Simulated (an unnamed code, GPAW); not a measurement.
# Sc2CO2 MXene under honeycomb ZnO, AB in an electric field

How does Sc2CO2 MXene under honeycomb ZnO, AB screen a perpendicular field?

Calculated with GPAW 26.7.0 and the unnamed code; unnamed-code plane waves; layer without images along its normal, relaxation of atoms and in-plane cell, with D3(BJ) dispersion, in the first sound run; inputs show where later runs differ.

## (1) The structure

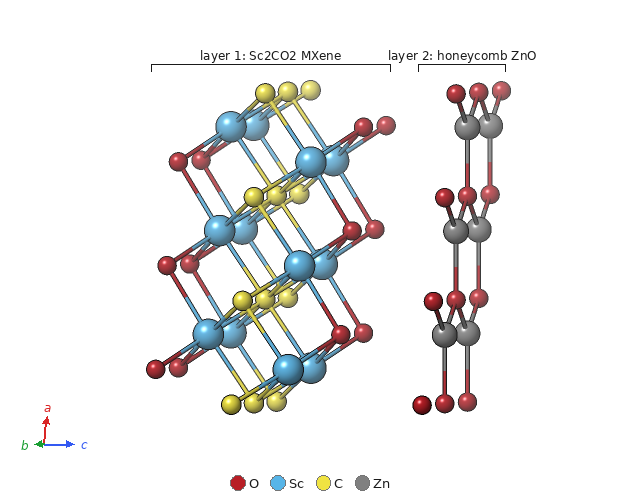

Start, viewed from the side, with the c axis across the page; oxygen red, scandium blue, carbon yellow, zinc grey. 3×2×1 cells are drawn. Bonds to atoms that aren't drawn are left out. Some periodic images of atoms are drawn too.

The cell holds 7 atoms: 3 O, 2 Sc, 1 C and 1 Zn. Cell: a = 3.258 Å, b = 3.258 Å, c = 25.750 Å, α = 90.0°, β = 90.0°, γ = 120.0°. Regions: layer 1: Sc2CO2 MXene, 5 atoms (2 O, 2 Sc and 1 C); layer 2: honeycomb ZnO, 2 atoms (1 O and 1 Zn). Vacuum lies along c.

## (2) Relaxation

Forces are removed first; all later runs use this geometry.

Input file input.yaml:

```yaml
crystal:
  lattice:
    - [3.25804, 0.0, 0.0]
    - [-1.62902, 2.8215454065, 0.0]
    - [0.0, 0.0, 25.7496756126]
  atoms:
    - { symbol: O, position: [0.3333333333, 0.6666666667, 0.3495189662] }
    - { symbol: Sc, position: [0.6666666667, 0.3333333333, 0.3942539992] }
    - { symbol: C, position: [0.0, 0.0, 0.443688611] }
    - { symbol: Sc, position: [0.3333333333, 0.6666666667, 0.4931232228] }
    - { symbol: O, position: [0.6666666667, 0.3333333333, 0.5378582558] }
    - { symbol: O, position: [0.0, 0.0, 0.6504810338] }
    - { symbol: Zn, position: [0.6666666667, 0.3333333333, 0.6504810338] }
  periodic: [true, true, false]
kpoints:
  mp_grid: { grid: [12, 12, 1] }
hamiltonian:
  xc: pbe
  dispersion: d3bj
scf:
  occupations: { method: fermi_dirac, width: 0.05 }
relax:
  f_tol: 0.01
  max_steps: 90
  cell: {}
```

Launch:

```console
dft run input.yaml --threads 4 --pin off --max-ram 8192MiB --backend cpu --events-out ev --progress --plain --runs-dir out
```

Numbers of over 12 decimals in the logs are rounded to 6 here.

What it wrote:

```text
Warning: crystal.periodic: the lattice vector that does not repeat stood 0.000° off the slab's normal, 25.750 Å along it as the deck builds it. The run solves the slab on a vector along the normal, 39.299 Å long, with every atom where it was (on the deck's vector they left 18.00 Å outside them, and the widest stretch free of ions among them is 2.90 Å). A fractional position that the run reports is one of the run's ce [...]
crystal.periodic: the lattice vector that does not repeat stood 0.000° off the slab's normal, 25.750 Å along it as the deck builds it. The run solves the slab on a vector along the normal, 39.299 Å long, with every atom where it was (on the deck's vector they left 18.00 Å outside them, and the widest stretch free of ions among them is 2.90 Å). A fractional position that the run reports is one of the run's cell, which [...]
Engine: dft, aarch64-unknown-linux-gnu
Pseudopotentials: kind: paw
Pseudopotential: O, paw, valence charge 6, recommended cutoff 420 eV (normal), O.paw
Pseudopotential: Sc, paw, valence charge 11, recommended cutoff 420 eV (normal), Sc.paw
Pseudopotential: C, paw, valence charge 4, recommended cutoff 420 eV (normal), C.paw
Pseudopotential: Zn, paw, valence charge 12, recommended cutoff 420 eV (normal), Zn.paw
Functional definition: PBE
  parameter kappa = 0.804
  parameter beta = 0.066725
  exchange = pbe_x(kappa = kappa, mu = beta*pi^2/3)
  correlation = pbe_c(beta = beta)
Crystal: 7 atoms, lattice volume = 361.267 Å³
Basis set: ecut = 420 eV, 7223 PW (Γ), exchange–correlation on 48×48×540 points (8 copies of the dense FFT grid, shifted against one another)
Bands: 35, of which v1, the nominal top of the filled ones, is band 28 counted from 1 (27 counted from 0)
Symmetry: 6 space group operations
Space group: P3m1 (ITA 156), of the structure as read, at distance tolerance 7.1e-5 Å
k-points: 19 of 144 (time reversal used)
Non-local potential: O, projectors of the file, l = 0: 2, l = 1: 2, l = 2: 1
Non-local potential: Sc, projectors of the file, l = 0: 3, l = 1: 2, l = 2: 3, l = 3: 1
Non-local potential: C, projectors of the file, l = 0: 2, l = 1: 2, l = 2: 1
Non-local potential: Zn, projectors of the file, l = 0: 2, l = 1: 2, l = 2: 3, l = 3: 1
PAW form: soft (Blöchl's): semilocal exchange-correlation on the pseudo side does not see the compensation charge
PAW one-centre angular grid: O, 110 points (default); XC on 64 Gauss nodes
PAW one-centre angular grid: Sc, 590 points (default); XC on 64 Gauss nodes
PAW one-centre angular grid: C, 110 points (default); XC on 64 Gauss nodes
PAW one-centre angular grid: Zn, 590 points (default); XC on 64 Gauss nodes
Initial density: superposition of atomic densities (neutral atoms: chi_scale 0, normalization atom), corrected by the library's trained network
Initial wavefunctions: pseudopotential atomic-orbital guess
Functional: x = pbe(κ = 0.804, μ = 0.219515), c = pbe(β = 0.066725)
SCF iter   1: F=—  HF=-9547.374167 eV  |F-HF|=—  |Δ(HF+E_count)|=         —  Δρ=6.45e-3  dr2=9.40e-1  ethr=1.77e-3  ⟨swp⟩=11.2  Hψ=4182  notcnv=0  defer=6
preconditioner: auto → LDOS  [metal: Δε(μ)=0.016 eV  Ē_g=14.184 eV  σ=0.050 eV  W_gap=0.08  n_scr=24 (ndim 8)  ℏωp=14.1 eV  f_vac=0.723  D(μ)=5.10/eV (n_scr^D=18)  β→1.0]
SCF iter   2: F=—  HF=-9550.308379 eV  |F-HF|=—  |Δ(HF+E_count)|=    2.93e0  Δρ=6.64e-2  dr2=1.63e2  ethr=1.68e-3  ⟨swp⟩=2.4  Hψ=1225  notcnv=0  defer=16  recentre
SCF iter   3: F=—  HF=-9547.369026 eV  |F-HF|=—  |Δ(HF+E_count)|=    2.94e0  Δρ=5.34e-3  dr2=9.24e-1  ethr=1.68e-3  ⟨swp⟩=3.2  Hψ=1421  notcnv=0  defer=9
SCF iter   4: F=—  HF=-9547.349412 eV  |F-HF|=—  |Δ(HF+E_count)|=   1.96e-2  Δρ=5.03e-3  dr2=8.43e-1  ethr=1.65e-3  ⟨swp⟩=1.1  Hψ=818  notcnv=0  defer=7
SCF iter   5: F=—  HF=-9547.313008 eV  |F-HF|=—  |Δ(HF+E_count)|=   3.64e-2  Δρ=3.41e-3  dr2=3.72e-1  ethr=1.50e-3  ⟨swp⟩=1.7  Hψ=847  notcnv=0  defer=12
SCF iter   6: F=—  HF=-9547.345225 eV  |F-HF|=—  |Δ(HF+E_count)|=   3.22e-2  Δρ=8.92e-3  dr2=2.90e0  ethr=6.64e-4  ⟨swp⟩=2.3  Hψ=882  notcnv=0  defer=24  recentre
SCF iter   7: F=—  HF=-9547.318147 eV  |F-HF|=—  |Δ(HF+E_count)|=   2.71e-2  Δρ=5.67e-3  dr2=1.16e0  ethr=6.64e-4  ⟨swp⟩=1.4  Hψ=832  notcnv=0  defer=20
SCF iter   8: F=—  HF=-9547.308113 eV  |F-HF|=—  |Δ(HF+E_count)|=   1.00e-2  Δρ=2.95e-3  dr2=2.10e-1  ethr=6.64e-4  ⟨swp⟩=1.8  Hψ=716  notcnv=0  defer=23
SCF iter   9: F=—  HF=-9547.302957 eV  |F-HF|=—  |Δ(HF+E_count)|=   5.16e-3  Δρ=7.43e-4  dr2=2.64e-3  ethr=3.75e-4  ⟨swp⟩=1.6  Hψ=845  notcnv=0  defer=29
SCF iter  10: F=—  HF=-9547.303892 eV  |F-HF|=—  |Δ(HF+E_count)|=   9.35e-4  Δρ=1.07e-3  dr2=5.07e-2  ethr=4.71e-6  ⟨swp⟩=2.6  Hψ=991  notcnv=0  defer=30
SCF iter  11: F=—  HF=-9547.304162 eV  |F-HF|=—  |Δ(HF+E_count)|=   2.70e-4  Δρ=1.32e-3  dr2=6.58e-2  ethr=4.71e-6  ⟨swp⟩=1.4  Hψ=745  notcnv=0  defer=30
SCF iter  12: F=—  HF=-9547.303117 eV  |F-HF|=—  |Δ(HF+E_count)|=   1.04e-3  Δρ=5.60e-4  dr2=1.31e-2  ethr=4.71e-6  ⟨swp⟩=1.3  Hψ=684  notcnv=0  defer=30
SCF iter  13: F=—  HF=-9547.302847 eV  |F-HF|=—  |Δ(HF+E_count)|=   2.70e-4  Δρ=2.34e-4  dr2=1.99e-3  ethr=4.71e-6  ⟨swp⟩=1.4  Hψ=701  notcnv=0  defer=30
SCF iter  14: F=—  HF=-9547.302800 eV  |F-HF|=—  |Δ(HF+E_count)|=   4.66e-5  Δρ=7.73e-5  dr2=2.14e-4  ethr=3.55e-6  ⟨swp⟩=1.3  Hψ=709  notcnv=0  defer=30
SCF iter  15: F=—  HF=-9547.302793 eV  |F-HF|=—  |Δ(HF+E_count)|=   7.49e-6  Δρ=1.17e-5  dr2=3.34e-6  ethr=3.83e-7  ⟨swp⟩=1.8  Hψ=752  notcnv=0  defer=30
SCF iter  16: F=—  HF=-9547.302687 eV  |F-HF|=—  |Δ(HF+E_count)|=   1.06e-4  Δρ=8.58e-6  dr2=7.71e-7  ethr=5.96e-9  ⟨swp⟩=2.6  Hψ=1095  notcnv=0  defer=30
SCF iter  17: F=—  HF=-9547.302687 eV  |F-HF|=—  |Δ(HF+E_count)|=   5.68e-8  Δρ=4.39e-6  dr2=1.20e-7  ethr=1.38e-9  ⟨swp⟩=2.2  Hψ=908  notcnv=0  defer=30
SCF iter  18: F=-9547.302687 eV  HF=-9547.302687 eV  |F-HF|=1.77e-8  |Δ(HF+E_count)|=   5.53e-8  Δρ=2.96e-6  dr2=5.73e-8  ethr=1.79e-10  ⟨swp⟩=5.9  Hψ=2640  notcnv=0
SCF 1 converged in 18 iterations: F = -9547.302687 eV  dr2 = 5.73e-8
  greatest PAW one-centre occupation: 0.998 electrons in one spin orbital (limit 2), on the Sc atom at site 1 (counted from 0), in its partial waves of l = 0
relax step   1: F+E_penalty+E_count = -9547.30268676 eV  Δ(F+E_penalty+E_count) = +0.000e0 eV  max|allowed force component| = 4.805e0 eV/Å  Δτ_max = 0.0000 Å  P = -2.994 N/m  Ω = 361.267 Å³  fix = [c, alpha, beta]  reactions: c +0.000 N/m  (18 SCF iters, dr2 threshold 1.00e-7 eV, accepted)
Crystal: 7 atoms, lattice volume = 361.842 Å³
Initial density: handed on by an earlier stage of this run
[...]
relax step   3: F+E_penalty+E_count = -9549.11389095 eV  Δ(F+E_penalty+E_count) = -3.022e-1 eV  max|allowed force component| = 4.763e-1 eV/Å  Δτ_max = 0.1933 Å  P = +1.102 N/m  Ω = 354.850 Å³  energy of the carried Pulay correction = +4.934e-3 eV  fix = [c, alpha, beta]  reactions: c +0.000 N/m  (13 SCF iters, dr2 threshold 7.00e-7 eV, accepted)
[... from here on, the SCF cycles and remarks between the steps are left out ...]
relax step   4: F+E_penalty+E_count = -9549.15574906 eV  Δ(F+E_penalty+E_count) = -4.186e-2 eV  max|allowed force component| = 5.352e-1 eV/Å  Δτ_max = 0.1949 Å  P = +1.081 N/m  Ω = 352.474 Å³  energy of the carried Pulay correction = +6.783e-3 eV  fix = [c, alpha, beta]  reactions: c +0.000 N/m  (11 SCF iters, dr2 threshold 7.00e-7 eV, accepted)
relax step   5: F+E_penalty+E_count = -9549.16896535 eV  Δ(F+E_penalty+E_count) = -1.322e-2 eV  max|allowed force component| = 2.950e-1 eV/Å  Δτ_max = 0.0334 Å  P = +0.129 N/m  Ω = 353.674 Å³  energy of the carried Pulay correction = +5.847e-3 eV  fix = [c, alpha, beta]  reactions: c +0.000 N/m  (8 SCF iters, dr2 threshold 7.00e-7 eV, accepted)
relax step   6: F+E_penalty+E_count = -9549.18423514 eV  Δ(F+E_penalty+E_count) = -1.527e-2 eV  max|allowed force component| = 1.266e-1 eV/Å  Δτ_max = 0.0779 Å  P = -0.086 N/m  Ω = 353.031 Å³  energy of the carried Pulay correction = +6.348e-3 eV  fix = [c, alpha, beta]  reactions: c -0.000 N/m  (8 SCF iters, dr2 threshold 7.00e-7 eV, accepted)
relax step   7: F+E_penalty+E_count = -9549.18897365 eV  Δ(F+E_penalty+E_count) = -4.739e-3 eV  max|allowed force component| = 7.610e-2 eV/Å  Δτ_max = 0.0367 Å  P = -0.058 N/m  Ω = 352.524 Å³  energy of the carried Pulay correction = +6.743e-3 eV  fix = [c, alpha, beta]  reactions: c -0.000 N/m  (8 SCF iters, dr2 threshold 7.00e-7 eV, accepted)
relax step   8: F+E_penalty+E_count = -9549.19030420 eV  Δ(F+E_penalty+E_count) = -1.331e-3 eV  max|allowed force component| = 1.429e-2 eV/Å  Δτ_max = 0.0272 Å  P = -0.001 N/m  Ω = 352.277 Å³  energy of the carried Pulay correction = +6.936e-3 eV  fix = [c, alpha, beta]  reactions: c -0.000 N/m  (8 SCF iters, dr2 threshold 3.62e-7 eV, accepted)
relax step   9: F+E_penalty+E_count = -9549.19030500 eV  Δ(F+E_penalty+E_count) = -8.031e-7 eV  max|allowed force component| = 2.573e-3 eV/Å  Δτ_max = 0.0019 Å  P = +0.004 N/m  Ω = 352.322 Å³  energy of the carried Pulay correction = +6.901e-3 eV  fix = [c, alpha, beta]  reactions: c +0.000 N/m  (7 SCF iters, dr2 threshold 1.28e-8 eV, accepted)
relax step  10: F+E_penalty+E_count = -9549.18436824 eV  Δ(F+E_penalty+E_count) = +5.937e-3 eV  max|allowed force component| = 2.626e-3 eV/Å  Δτ_max = 0.0000 Å  P = -0.133 N/m  Ω = 352.322 Å³  fix = [c, alpha, beta]  reactions: c -0.000 N/m  stress off target by 1.33e-1 N/m on what of the cell is left free  SCF on the basis re-selected at this cell (its energy is not comparable with the rows above)  (10 SCF iters)
relax step  11: F+E_penalty+E_count = -9549.18467398 eV  Δ(F+E_penalty+E_count) = -3.057e-4 eV  max|allowed force component| = 2.830e-3 eV/Å  Δτ_max = 0.0023 Å  P = +0.030 N/m  Ω = 351.964 Å³  energy of the carried Pulay correction = +2.764e-4 eV  fix = [c, alpha, beta]  reactions: c +0.000 N/m  (7 SCF iters, dr2 threshold 1.40e-8 eV, accepted)
iter 1 solved again at ethr=1.16e-7 eV; its pass at ethr=3.10e-3 eV (dr2=6.50e-5 eV) is discarded
SCF iter   1: F=—  HF=-9549.184497 eV  |F-HF|=—  |Δ(HF+E_count)|=         —  Δρ=4.19e-6  dr2=3.93e-8  ethr=1.16e-7  ⟨swp⟩=5.9  Hψ=7152  notcnv=0
preconditioner: auto → LDOS  [metal: Δε(μ)=0.072 eV  Ē_g=14.243 eV  σ=0.050 eV  W_gap=0.35  n_scr=24 (ndim 8)  ℏωp=14.3 eV  f_vac=0.733  D(μ)=3.16/eV (n_scr^D=14)  β→1.0]
SCF iter   2: F=—  HF=-9549.184438 eV  |F-HF|=—  |Δ(HF+E_count)|=   5.94e-5  Δρ=2.54e-6  dr2=2.28e-8  ethr=7.02e-11  ⟨swp⟩=4.5  Hψ=2183  notcnv=0
SCF iter   3: F=—  HF=-9549.184438 eV  |F-HF|=—  |Δ(HF+E_count)|=   1.37e-8  Δρ=1.02e-6  dr2=2.54e-9  ethr=4.08e-11  ⟨swp⟩=2.3  Hψ=1114  notcnv=0
SCF iter   4: F=—  HF=-9549.184438 eV  |F-HF|=—  |Δ(HF+E_count)|=   3.23e-8  Δρ=4.94e-7  dr2=1.16e-9  ethr=4.53e-12  ⟨swp⟩=2.9  Hψ=1287  notcnv=0
SCF iter   5: F=—  HF=-9549.184438 eV  |F-HF|=—  |Δ(HF+E_count)|=   2.42e-9  Δρ=2.53e-7  dr2=3.45e-10  ethr=2.08e-12  ⟨swp⟩=2.6  Hψ=1023  notcnv=0
SCF iter   6: F=—  HF=-9549.184438 eV  |F-HF|=—  |Δ(HF+E_count)|=  9.80e-10  Δρ=9.83e-8  dr2=1.06e-10  ethr=1.00e-12  ⟨swp⟩=2.3  Hψ=1064  notcnv=0
SCF iter   7: F=-9549.184438 eV  HF=-9549.184438 eV  |F-HF|=1.33e-10  |Δ(HF+E_count)|=  2.36e-10  Δρ=4.79e-8  dr2=1.63e-11  ethr=1.00e-12  ⟨swp⟩=8.5  Hψ=4548  notcnv=0
SCF 12 converged in 7 iterations: F = -9549.184438 eV  dr2 = 1.63e-11
relax step  12: F+E_penalty+E_count = -9549.18443809 eV  Δ(F+E_penalty+E_count) = +2.359e-4 eV  max|allowed force component| = 2.800e-3 eV/Å  Δτ_max = 0.0000 Å  P = +0.027 N/m  Ω = 351.964 Å³  fix = [c, alpha, beta]  reactions: c +0.000 N/m  stress off target by 2.66e-2 N/m on what of the cell is left free  SCF on the basis re-selected at this cell (its energy is not comparable with the rows above)  (7 SCF iters)
basis re-selected at this cell: Δ(F+E_penalty+E_count) = +2.359e-4 eV, ΔP = -0.003 N/m vs the last step (what re-selecting the basis moved, of the pressure what is left beyond the Pulay correction that the steps carried, after the strain that the cell walked since its last selection, with what the two solves' SCF thresholds leave and, on support functions, any second-order correction that the steps lacked; it is no m [...]
SCF converged after 7 iterations
Free energy (F): -9549.184438 eV
Harris-Foulkes:  -9549.184438 eV  (|F-HF|=1.33e-10)
Internal energy: -9549.157697 eV  (E = F + TS)
E sigma→0 (E₀):  -9549.171068 eV
Entropy (-TS):   -0.026741 eV (-3.820 meV/atom)
Fermi energy:    -6.539616 eV
--- Per-component energies (eV) ---
  E_band       = -1097.127741
  E_kinetic    = 1265.500014
  E_local      = -215351.288070  (includes V_loc(G=0)·N_el)
  E_nonlocal   = 947.224453
  E_hartree    = 106717.391633
  E_xc         = -616.127346
  E_vxc        = -653.420029  (∫ρ·V_xc dr)
  E_paw        = -4310.474802  (= ΣΔE_a)
  E_vpaw       = -739.934937  (= ΣTr[D̂ρ^β])
  E_aug_tail   = 0.007011  (compensation charges beyond the density's cutoff)
  E_ewald      = 101799.947240
  E_disp       = -1.337829  (pairwise vdW)
  E_smearing   = -0.026741  (= −TS)
  E_closure    = -0.000000  (closes the sum)
  Σ components = -9549.184438   (vs F -9549.184438, Δ=0.00e0)
--- Forces (eV/Å), atoms counted from 1 ---
  atom   1  O      0.00000000    -0.00000000    -0.00038021
  atom   2  Sc     0.00000000     0.00000000     0.00181011
  atom   3  C      0.00000000     0.00000000    -0.00280039
  atom   4  Sc    -0.00000000    -0.00000000     0.00135600
  atom   5  O      0.00000000     0.00000000     0.00061954
  atom   6  O     -0.00000000    -0.00000000     0.00031249
  atom   7  Zn    -0.00000000    -0.00000000    -0.00091844
  max |Σ_I F_I| component: 8.94e-7 eV/Å
--- 2D stress c σ (N/m, compression-positive) ---
        0.026644       0.000000       0.000000
        0.000000       0.026644       0.000000
        0.000000       0.000000       0.000000
  P = ½ c Tr σ = 0.0266 N/m
--- Relaxed structure (10 steps of the walk, 10 accepted, 2 SCFs on fresh bases) ---
  F+E_penalty+E_count = -9549.18443809 eV   max|allowed force component| = 2.800e-3 eV/Å   (the final SCF, on the basis selected at the relaxed cell)
  cell:  # Å, volume = 351.9637 Å³
    - [3.215814, 0, 0]
    - [-1.607907, 2.784977, 0]
    - [0, 0, 39.299351]
  atoms:
    - { symbol: O, position: [0.333333, 0.666667, 0.232614] }
    - { symbol: Sc, position: [0.666667, 0.333333, 0.251842] }
    - { symbol: C, position: [2.9832523449454716e-17, 3.700743415444114e-17, 0.294655] }
    - { symbol: Sc, position: [0.333333, 0.666667, 0.334453] }
    - { symbol: O, position: [0.666667, 0.333333, 0.356723] }
    - { symbol: O, position: [2.983252344945474e-17, 3.70074341544412e-17, 0.421349] }
    - { symbol: Zn, position: [0.666667, 0.333333, 0.414343] }
```

It took 71 s on 4 threads of Arm Neoverse V2, shared host; peak memory 0.78 GiB.

Relaxation path:

```
step  energy less that of the first step (eV)  largest force component (eV/Å)  volume (Å³)
   1                                   0.0000                          4.8055       361.27
   2                                  -1.5090                          1.7733       361.84
   3                                  -1.8112                          0.4763       354.85
   4                                  -1.8531                          0.5352       352.47
   5                                  -1.8663                          0.2950       353.67
   6                                  -1.8815                          0.1266       353.03
   7                                  -1.8863                          0.0761       352.52
   8                                  -1.8876                          0.0143       352.28
   9                                  -1.8876                          0.0026       352.32
 10*                                  -1.8817                          0.0026       352.32
  11                                  -1.8820                          0.0028       351.96
 12*                                  -1.8818                          0.0028       351.96
```

Relaxation steps marked * repeat the geometry before them on a plane-wave basis chosen anew for their cell, so energy and pressure can jump there.

The run keeps the 6 symmetry operations that it works with, so distortions that break them were not tested.

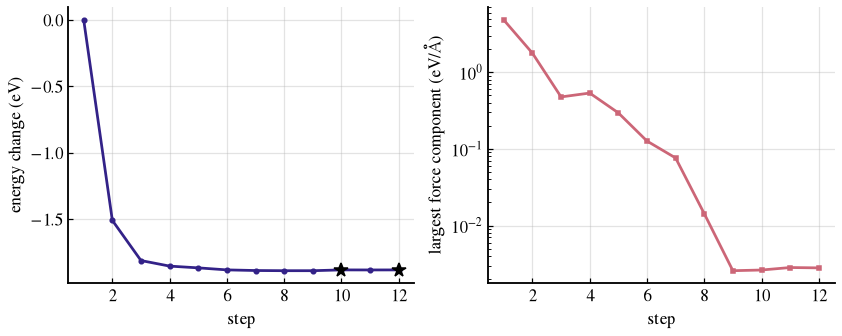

Energy and largest force along the relaxation. Stars mark steps on a basis chosen anew.

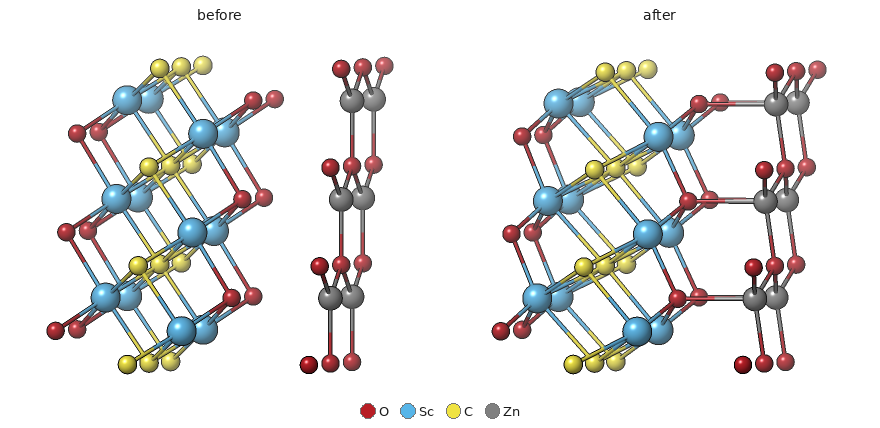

The structure before and after the relaxation, drawn at the same scale. Bonds to atoms that aren't drawn are left out.

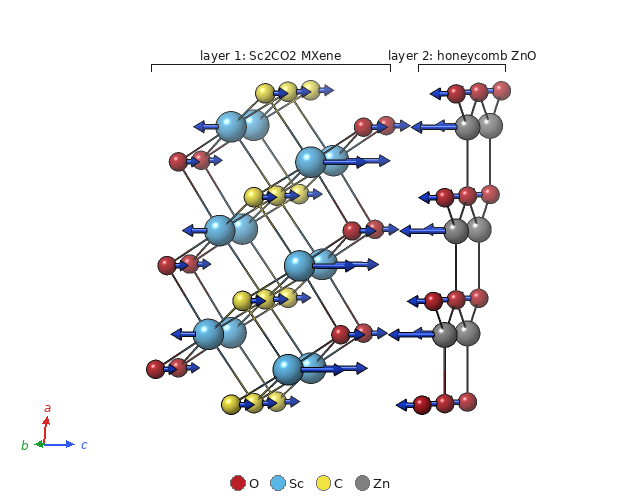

Displacements in the relaxation, exaggerated, measured against the changing cell; the longest in the cell stands for 0.47 Å. Bonds to atoms that aren't drawn are left out. 3×2×1 cells are drawn. Some periodic images of atoms are drawn too.

```
cell as run  before  after  change
      a (Å)   3.258  3.216  -1.3 %
      b (Å)   3.258  3.216  -1.3 %
```

The atoms that moved most (Å, along periodic axes as changes of fractional coordinates times the final cell, across vacuum about the mean position):

```
atom     dx     dy      dz  length
 Zn7  0.000  0.000  -0.466   0.466
 Sc4  0.000  0.000   0.446   0.446
 Sc2  0.000  0.000  -0.255   0.255
  O6  0.000  0.000  -0.191   0.191
  O5  0.000  0.000   0.169   0.169
  C3  0.000  0.000   0.155   0.155
  O1  0.000  0.000   0.142   0.142
```

Numbers from this step:

| Property | Result |
| --- | --- |
| free energy | -9549.1844 eV |
| smearing term TS | 0.02674 eV |
| symmetry operations | 6 |

The relaxation lowered the energy of the cell by 1.88 eV.

(Continued in part 2 of 3.)

[Logs are printed without paths, hosts, clocks, repeated set-up lines and the standing remarks that a program may print on its own settings, such as how far it seeks lower states.]

[Hosts, paths, dates, database ids (printed as entryN), source tags and the programs' standing remarks are cut or masked in the printed files.]
